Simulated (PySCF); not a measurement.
## CH8Ge2O2: excited-state calculation

System: CH8Ge2O2, SMILES [GeH3][O]C[O][GeH3].
Method: TDDFT mPW1PW91/jun-cc-pV(D+d)Z Ge:def2-SVP, vertical, gas phase, core orbitals frozen in the response (PySCF 2.14.0).

The geometry comes from this level: GFN2-xTB.

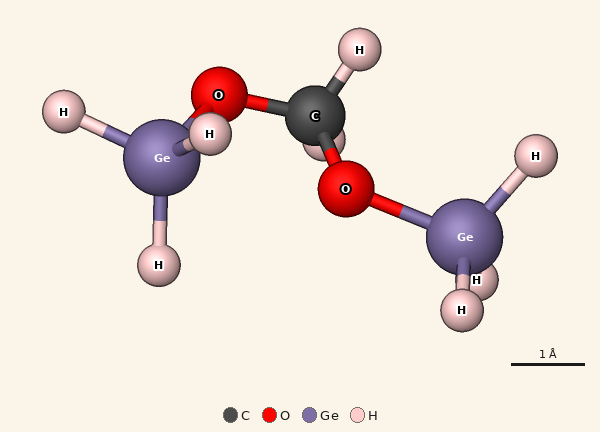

Fig. 1: The structure as given in the input (ball-and-stick view, seen at a tilt). Sticks mark near contacts. Bond lengths as drawn: C–H 1.10 Å, C–O 1.37 to 1.40 Å, Ge–H 1.49 to 1.50 Å and Ge–O 1.76 to 1.78 Å.

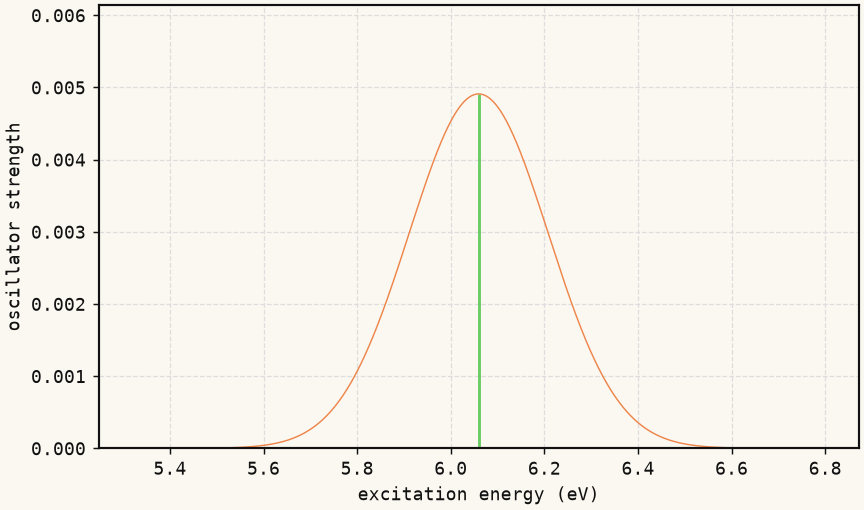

Fig. 2: Computed excitations as sticks (degenerate states added up, dark ones marked on the axis), with a Gaussian envelope of 0.35 eV full width at half maximum, scaled to the tallest. Of the 1 states the lowest lies at 6.06 eV (f = 0.005); the strongest line is at 6.06 eV, or 205 nm (f = 0.005).

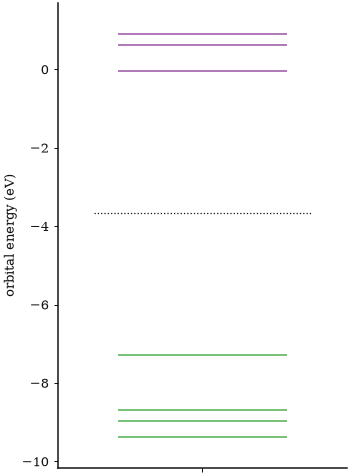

Fig. 3: Orbital energies near the frontier; the dotted line parts filled from empty levels, and levels within 0.02 eV of each other stand side by side. Highest filled −7.29 eV, lowest empty −0.05 eV, 7.24 eV apart.

The input and output of the run follow.

**The input**
```
{"job": {"kind": "uv", "xc": "mPW1PW91", "basis": {"default": "jun-cc-pV(D+d)Z", "Ge": "def2-SVP"}, "nstates": 1, "ntriplets": 2, "tda": false, "scf": {"conv": 1e-07}}, "charge": 0, "multiplicity": 1}
C      0.108662     1.054332     0.359870
O     -0.452618    -0.180762     0.006293
Ge    -2.158095    -0.504762     0.289775
O      1.453311     1.022905     0.110073
Ge     2.121295    -0.448418    -0.626270
H     -0.362987     1.864922    -0.221906
H     -0.066219     1.262167     1.429572
H     -2.965675     0.497945    -0.486271
H     -2.262709    -1.896849    -0.221670
H     -2.423164    -0.364930     1.762342
H      3.542914    -0.000186    -0.698526
H      1.942396    -1.629421     0.277303
H      1.522888    -0.676943    -1.980583
```

The first line tells a small driver script what to run in PySCF; the rest is the geometry in Å.

Command:
```bash
OMP_NUM_THREADS=1 python <driver script> task.json out
```

**What the program printed**
```
final grid: 102680 points
cycle   1  E = -4346.9830231638  dE = -5.870e-01  |g| = 9.972e-01  |ddm| = 3.540e+00
cycle   2  E = -4346.6405129194  dE =  3.425e-01  |g| = 1.658e+00  |ddm| = 2.289e+00
cycle   3  E = -4347.1452395269  dE = -5.047e-01  |g| = 1.540e-01  |ddm| = 1.585e+00
cycle   4  E = -4347.1492328243  dE = -3.993e-03  |g| = 4.544e-02  |ddm| = 1.689e-01
cycle   5  E = -4347.1495051919  dE = -2.724e-04  |g| = 5.768e-03  |ddm| = 3.836e-02
cycle   6  E = -4347.1495081414  dE = -2.949e-06  |g| = 4.093e-03  |ddm| = 7.643e-03
cycle   7  E = -4347.1495112095  dE = -3.068e-06  |g| = 4.412e-04  |ddm| = 3.502e-03
cycle   8  E = -4347.1495112492  dE = -3.963e-08  |g| = 1.124e-04  |ddm| = 5.963e-04
converged SCF energy = -4347.1495112492

Static polarisability (au): isotropic 72.242, principal 65.193 68.725 82.809

Singlet excitations
state   eV       nm        f      main configurations
  1   6.0596    204.6   0.00491   H->L 0.96

Triplet excitations (Tamm-Dancoff, eV): 5.8941 6.3294
```

**Results in brief**

- outcome: converged
- total energy: −4347.149511 hartree
- HOMO: −7.29 eV
- LUMO: −0.05 eV
- dipole moment: 2.47 D
- mean polarisability: 72.24 a.u.
- lowest singlet excitation: 6.06 eV
- hardware: 1 CPU thread, shared host
- wall time: 18 s
- peak memory: 0.68 GiB

Spin–orbit coupling is left out, which matters for the heavy atoms.

Hardware: one thread of Arm Neoverse V2. The machine was shared with other jobs.
